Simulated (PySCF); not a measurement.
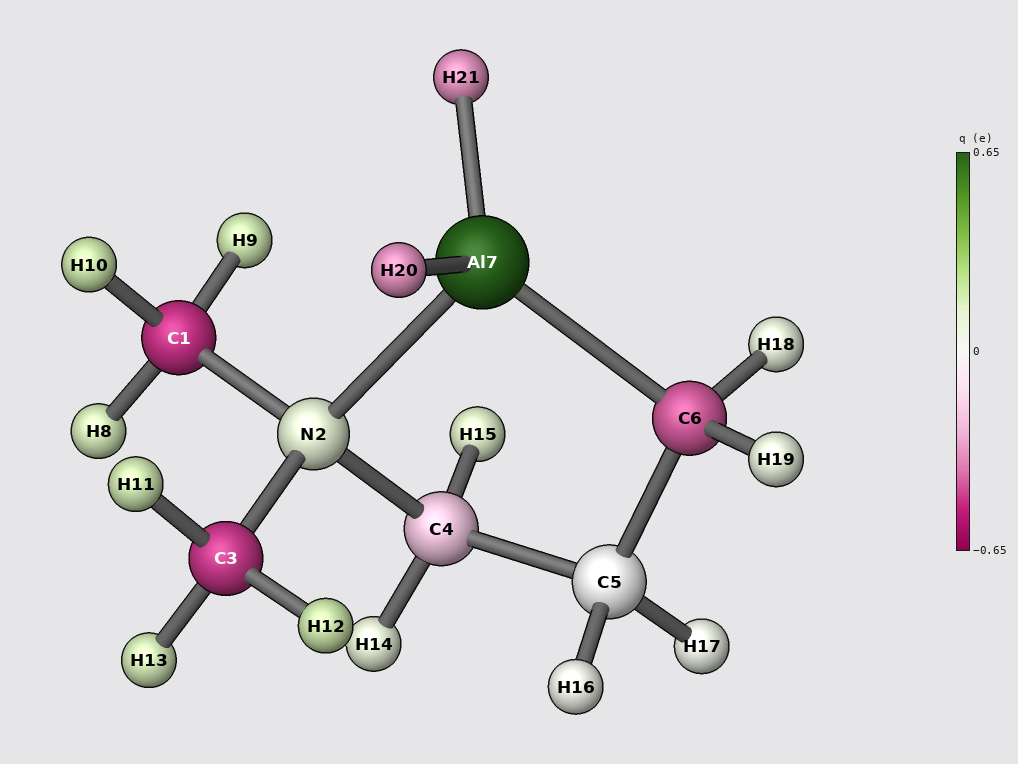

Atoms are coloured by their ESP-fitted charges. Computed geometry: PBE0-D3(BJ)/def2-SVP optimisation. No frequency run is at hand to confirm it as a minimum. Properties computed with PBE0/pcSseg-1, gas phase (PySCF 2.14.0).

**Which atom carries the highest charge (most positive or least negative)?**

Al7 (0.65 e).

**And the lowest?**

C1 (−0.49 e).

Give the ESP-fitted charges atom by atom.

```tsv
atom	value (e)
C1	−0.49
N2	0.10
C3	−0.48
C4	−0.19
C5	0.00
C6	−0.42
Al7	0.65
H8	0.16
H9	0.17
H10	0.18
H11	0.18
H12	0.18
H13	0.16
H14	0.09
H15	0.13
H16	0.04
H17	0.04
H18	0.07
H19	0.07
H20	−0.33
H21	−0.33
```

The PBE0/pcSseg-1 NMR shielding run behind this (21 atoms in its input) took 31 s on one thread (processor not recorded).
